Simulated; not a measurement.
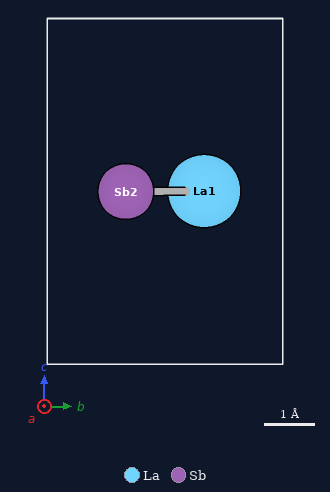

Fig. 1: The structure (ball-and-stick view of the cell of the calculation, with the vacuum cut short, along the a axis; atoms are numbered from 1 in the order of the input). Near neighbours in the crystal (not all of them lie inside the picture): La has 3 Sb at 3.18 Å; Sb has 3 La at 3.18 Å.

## LaSb: single-point calculation

- system: LaSb (slab, 2 atoms in the cell)
- method: DFT, PBE, dispersion d3bj, plane waves, PAW, Ueff = 3 eV on La f, no spin polarisation

Figures and captions count atoms from 1; the log counts them from 0 in places.

## Input
```yaml
crystal:
  lattice:
    - [5.5051528365, 0.0, 0.0]
    - [-2.7525764182, 4.7676022081, 0.0]
    - [0.0, 0.0, 28.0]
  atoms:
    - { symbol: La, position: [0.3333333333, 0.6666666667, 0.500170183] }
    - { symbol: Sb, position: [0.6666666667, 0.3333333333, 0.499829817] }
  periodic: [true, true, false]
basis:
  ecutwfc: 420
kpoints:
  mp_grid: { grid: [6, 6, 1] }
hamiltonian:
  xc: pbe
  dispersion: d3bj
  hubbard: { sites: [{ species: La, l: f, u_eff: 3.0 }], double_counting: fll }
scf:
  occupations: { method: gaussian, width: 0.02 }
output:
  forces: true
  eigenvalues: true
  stress: true
```

Machine: 8 threads of Intel Xeon (Granite Rapids), 64 GiB of memory available, shared host.

Run as:
```bash
dft run input.yaml --threads 8 --pin off --max-ram 14336MiB --backend cpu --events-out ev --progress --plain --runs-dir out
```

## The program's output
```
La: projections on atomic orbitals take those of the free atom [Kr 4d10] 4f0 5s2 5p6 5d1 6s2, of charge +0.00 (hamiltonian.pseudopotentials.projection_atoms); the dataset's partial waves leave at most 1.9e-5 of an orbital's norm unspanned inside its sphere
Sb: projections on atomic orbitals take those of the free atom [Kr] 4d10 5s2 5p3, of charge +0.00 (hamiltonian.pseudopotentials.projection_atoms); the dataset's partial waves leave at most 3.6e-6 of an orbital's norm unspanned inside its sphere
Engine: dft, x86_64-unknown-linux-gnu
Pseudopotentials: kind: paw
Pseudopotential: La, paw, valence charge 11, recommended cutoff 420 eV (normal), La.paw
Pseudopotential: Sb, paw, valence charge 15, recommended cutoff 420 eV (normal), Sb.paw
Functional definition: PBE
  parameter kappa = 0.804
  parameter beta = 0.06672455060314922
  exchange = pbe_x(kappa = kappa, mu = beta*pi^2/3)
  correlation = pbe_c(beta = beta)
Crystal: 2 atoms, lattice volume = 734.899 Å³
Basis set: ecut = 420 eV, 14379 PW (Γ), exchange–correlation on 80×80×384 points (8 copies of the dense FFT grid, shifted against one another)
Bands: 17, of which v1, the nominal top of the filled ones, is band 13 counted from 1 (12 counted from 0)
Symmetry: 6 space group operations
Space group: P3m1 (ITA 156), of the structure as read, at distance tolerance 9.0e-5 Å
k-points: 7 of 36 (time reversal used)
Non-local potential: La, projectors of the file, l = 0: 3, l = 1: 2, l = 2: 2, l = 3: 3
Non-local potential: Sb, projectors of the file, l = 0: 2, l = 1: 2, l = 2: 2, l = 3: 2
PAW form: soft (Blöchl's): semilocal exchange-correlation on the pseudo side does not see the compensation charge
PAW one-centre angular grid: La, 590 points (default); XC on 64 Gauss nodes
PAW one-centre angular grid: Sb, 590 points (default); XC on 64 Gauss nodes
Initial density: superposition of atomic densities (neutral atoms: chi_scale 0, normalization atom)
Initial wavefunctions: pseudopotential atomic-orbital guess
Functional: x = pbe(κ = 0.804, μ = 0.2195149727645171), c = pbe(β = 0.06672455060314922)
SCF iter   1: F=—  HF=-12735.910296 eV  |F-HF|=—  |Δ(HF+E_count)|=         —  Δρ=1.18e-2  dr2=3.69e0  ethr=3.10e-3  ⟨swp⟩=10.1  Hψ=811  notcnv=0
preconditioner: auto → Resta (q_TF=auto, 1.563 Å⁻¹)  ε∞=1.9  [insulator: Δε(μ)=1.722 eV  Ē_g=3.575 eV  σ=0.020 eV  W_gap=1.00  n_scr=54 (ndim 8)  ℏωp=3.4 eV  f_vac=0.772  D(μ)=0.00/eV (n_scr^D=0)  ε∞_Penn≈1.9  vacuum switching on, ρ_ref=9.3e-4 e/Å³]
SCF iter   2: F=—  HF=-12734.923976 eV  |F-HF|=—  |Δ(HF+E_count)|=   9.86e-1  Δρ=5.30e-3  dr2=4.53e-1  ethr=3.10e-3  ⟨swp⟩=5.4  Hψ=404  notcnv=0
SCF iter   3: F=—  HF=-12734.839757 eV  |F-HF|=—  |Δ(HF+E_count)|=   8.42e-2  Δρ=2.49e-3  dr2=1.12e-1  ethr=1.74e-3  ⟨swp⟩=5.7  Hψ=299  notcnv=0  defer=1
SCF iter   4: F=—  HF=-12734.838616 eV  |F-HF|=—  |Δ(HF+E_count)|=   1.14e-3  Δρ=5.82e-4  dr2=3.38e-3  ethr=4.32e-4  ⟨swp⟩=4.4  Hψ=263  notcnv=0  defer=1
SCF iter   5: F=—  HF=-12734.840791 eV  |F-HF|=—  |Δ(HF+E_count)|=   2.18e-3  Δρ=1.47e-4  dr2=3.69e-4  ethr=1.30e-5  ⟨swp⟩=5.4  Hψ=342  notcnv=0  defer=1
SCF iter   6: F=—  HF=-12734.840764 eV  |F-HF|=—  |Δ(HF+E_count)|=   2.79e-5  Δρ=4.84e-5  dr2=7.25e-5  ethr=1.42e-6  ⟨swp⟩=3.4  Hψ=252  notcnv=0
SCF iter   7: F=—  HF=-12734.840828 eV  |F-HF|=—  |Δ(HF+E_count)|=   6.48e-5  Δρ=2.28e-5  dr2=1.69e-5  ethr=2.79e-7  ⟨swp⟩=3.9  Hψ=259  notcnv=0
SCF iter   8: F=—  HF=-12734.840828 eV  |F-HF|=—  |Δ(HF+E_count)|=   7.06e-8  Δρ=9.34e-6  dr2=2.44e-6  ethr=6.49e-8  ⟨swp⟩=2.1  Hψ=157  notcnv=0
SCF iter   9: F=-12734.840829 eV  HF=-12734.840829 eV  |F-HF|=7.61e-9  |Δ(HF+E_count)|=   2.75e-7  Δρ=2.13e-6  dr2=7.50e-8  ethr=3.85e-10  ⟨swp⟩=12.3  Hψ=1074  notcnv=0
SCF 1 converged in 9 iterations: F = -12734.840829 eV  dr2 = 7.50e-8
  greatest PAW one-centre occupation: 0.995 electrons in one spin orbital (limit 2), on the Sb atom at site 1 (counted from 0), in its partial waves of l = 2
SCF converged after 9 iterations
Free energy (F): -12734.840829 eV
Harris-Foulkes:  -12734.840829 eV  (|F-HF|=7.61e-9)
Internal energy: -12734.840829 eV  (E = F + TS)
E sigma→0 (E₀):  -12734.840829 eV
Fermi energy:    -3.430258 eV
--- Per-component energies (eV) ---
  E_band       = -562.738987
  E_kinetic    = 395.206926
  E_local      = -17191.574594  (includes V_loc(G=0)·N_el)
  E_nonlocal   = 457.092947
  E_hartree    = 8288.185740
  E_xc         = -275.102512
  E_vxc        = -240.075434  (∫ρ·V_xc dr)
  E_hubbard    = 0.126456  (on-site DFT+U / exact-exchange correction)
  E_vhub       = 0.125590  (the Hubbard potential's part of the band-sum identity)
  E_paw        = -9992.311443  (= ΣΔE_a)
  E_vpaw       = -559.880447  (= ΣTr[D̂ρ^β])
  E_aug_tail   = -0.000002  (compensation charges beyond the density's cutoff)
  E_ewald      = 5583.764939
  E_disp       = -0.229286  (pairwise vdW)
  E_smearing   = -0.000000  (= −TS)
  E_closure    = -0.000000  (closes the sum)
  Σ components = -12734.840829   (vs F -12734.840829, Δ=0.00e0)
--- Forces (eV/Å), atoms counted from 1 ---
  atom   1  La     0.00000000     0.00000000    -0.00576548
  atom   2  Sb    -0.00000000    -0.00000000     0.00562038
  max |Σ_I F_I| component: 1.45e-4 eV/Å
--- 2D stress c σ (N/m, compression-positive) ---
       -1.705074      -0.000000       0.000000
       -0.000000      -1.705074      -0.000000
        0.000000       0.000000       0.000000
  P = ½ c Tr σ = -1.7051 N/m
--- Band table (eV; the first three rows and the last of 7) ---
  k-point 0: bands = ["-37.5931", "-31.0103", "-30.9917", "-30.9917", "-30.9709", "-30.9709", "-21.4010", "-21.0620", "-21.0620", "-11.5372", "-5.0400", "-5.0400", "-4.1273", "-2.7332", "-2.0770", "-2.0770", "-1.6942"]
  k-point 1: bands = ["-37.5929", "-31.0108", "-30.9918", "-30.9918", "-30.9707", "-30.9699", "-21.4001", "-21.0760", "-21.0654", "-11.4558", "-5.1433", "-4.8708", "-4.2212", "-2.6338", "-2.1251", "-1.8987", "-1.6184"]
  k-point 2: bands = ["-37.5925", "-31.0118", "-30.9919", "-30.9918", "-30.9702", "-30.9680", "-21.3985", "-21.1038", "-21.0722", "-11.2900", "-5.2285", "-4.4535", "-4.3722", "-2.4467", "-2.2139", "-1.7353", "-1.7221"]
  k-point 6: bands = ["-37.5922", "-31.0125", "-30.9919", "-30.9918", "-30.9699", "-30.9666", "-21.3973", "-21.1143", "-21.0875", "-11.1609", "-5.0759", "-4.4285", "-4.1708", "-2.6647", "-2.6028", "-2.2871", "-1.6307"]
  the weakly bound empty levels are not read free of the cell's end (hubbard_term)
Occupation matrices written to [file]
```

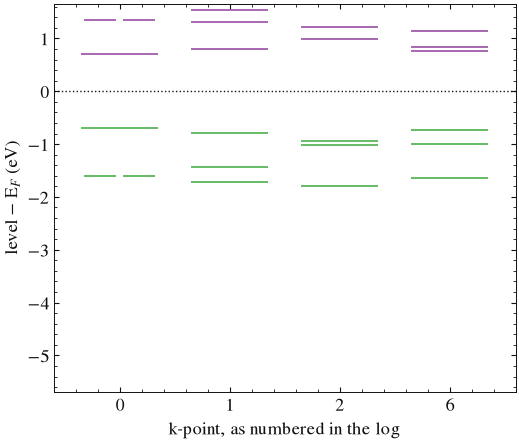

Fig. 2: Kohn–Sham levels near the Fermi level (dotted) at the few k-points that the log prints; levels within 0.02 eV of each other stand side by side. Among these points the highest filled and lowest empty levels are 1.39 eV apart, which is the gap on the mesh.

## Results in brief

```tsv
quantity	value
outcome	converged
electrons treated	26
free energy	−12734.8408 eV
Fermi energy	−3.430 eV
gap on the k-point mesh	1.39 eV
largest force (length of the vector)	0.006 eV/Å
wall time	2 s (CPU time 11 s)
peak memory	1.5 GiB
```

## Notes

Settings chosen away from the usual ones: hamiltonian.hubbard set to {"sites": [{"species": "La", "l": "f", "u_eff": 3.0}], "double_counting": "fll"}.
